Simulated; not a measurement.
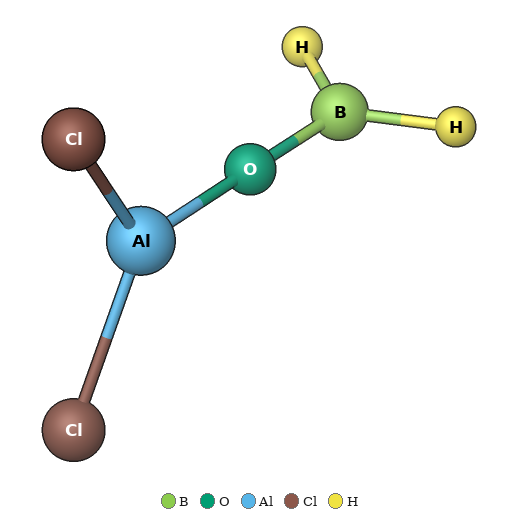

The picture shows the input geometry.

The calculation was set up as follows.

```yaml
crystal:
  periodic: [false, false, false]
  atoms:
    - {symbol: B, position_ang: [-1.587010, -0.137512, 0.023268]}
    - {symbol: O, position_ang: [-0.253590, -0.026392, 0.010819]}
    - {symbol: Al, position_ang: [1.402907, 0.102741, -0.029752]}
    - {symbol: Cl, position_ang: [2.555700, -1.168111, 1.126312]}
    - {symbol: Cl, position_ang: [2.287043, 1.534008, -1.234098]}
    - {symbol: H, position_ang: [-2.122779, -0.867555, -0.767058]}
    - {symbol: H, position_ang: [-2.221072, 0.494822, 0.824811]}
basis:
  gaussian: {orbitals: "6-31G*"}
hamiltonian: {xc: {name: revPBE}, dispersion: d3bjatm}
md: {timestep: 0.5 fs, n_steps: 30, ensemble: nvt_langevin, temperature: 500, initial_velocities: maxwell_boltzmann, friction: 0.01, seed: 34}
```

It was started with:

```sh
dft run in.yaml --threads 2 --pin off --events-out ev --progress --plain --max-ram 4352MiB
```

What the program printed (its end):

```
mean field -34395.39862221 eV, -1264.0075853275 hartree, gradient 1.5e-5 eV, S^2 0.000000; 1 other end points of the search recorded, 0 dependent functions left out
the calculation of the forces begins
reference -34395.39867295 eV, -1264.0075871923 hartree; 31, 31 occupied and 60, 60 virtual orbitals, 1022 factors
md step    30: t =    15.00 fs  T =   429.0 K  F+E_penalty+E_count = -34395.74691175 eV  E_kin = 0.388210 eV  (26 SCF iters)
Total energy: -34395.74696249 eV, -1264.0203865970 hartree
Atom 0 at    -1.655169    -0.060520     0.086146 Å, force     1.190550     1.419471     1.482489 eV/Å
Atom 1 at    -0.295908    -0.049534    -0.015660 Å, force    -0.444704    -0.186705    -0.386398 eV/Å
Atom 2 at     1.391866     0.092668    -0.076051 Å, force    -0.417097     0.154072    -0.084816 eV/Å
Atom 3 at     2.504900    -1.184847     1.084526 Å, force     0.461340    -0.562083     0.478258 eV/Å
Atom 4 at     2.382775     1.520447    -1.208508 Å, force     0.085115     0.317502    -0.291284 eV/Å
Atom 5 at    -2.366408    -0.683363    -0.546414 Å, force    -0.810775    -1.286627    -1.367360 eV/Å
Atom 6 at    -2.131108     0.657355     0.930685 Å, force    -0.064428     0.144369     0.169112 eV/Å
Dipole moment:    -0.071874    -0.020311    -0.057319 e Å
```

The calculation finished and met its thresholds.

The calculation behind this (7 atoms in its input) took 47 s of wall time on 2 threads of Arm Neoverse V1. The host was shared, and the program was a development build.
